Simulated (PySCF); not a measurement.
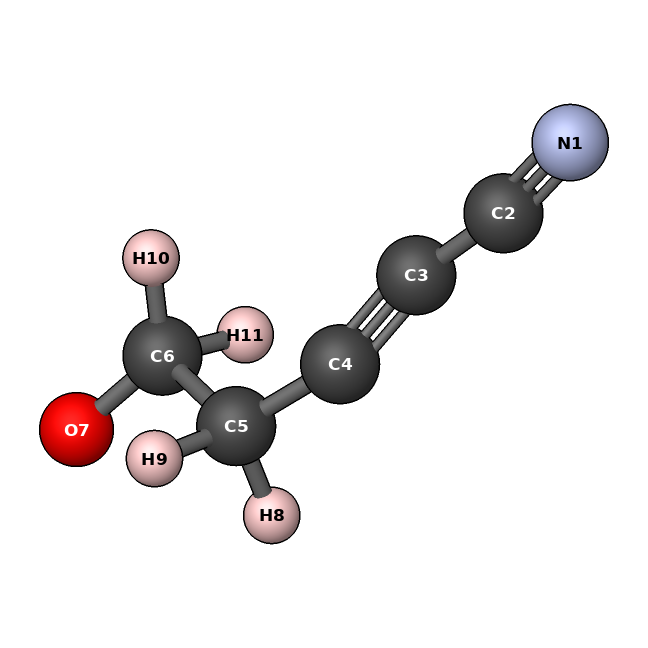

The questions are on isotropic NMR shieldings of the C atoms. Charge −1, singlet. Geometry: a distorted geometry made from a computed GFN2-xTB structure, not a minimum. Level of theory: GIAO PBE0/pcSseg-1 NMR shielding, non-relativistic, gas phase (PySCF 2.14.0).

List the isotropic NMR shieldings of the C atoms.

```
atom  σ (ppm)
  C2     65.5
  C3    108.7
  C4     64.6
  C5    148.1
  C6     81.3
```

Cost: the PBE0/pcSseg-1 NMR shielding run behind this (11 atoms in its input) took 22 s of wall time on one thread (processor not recorded).
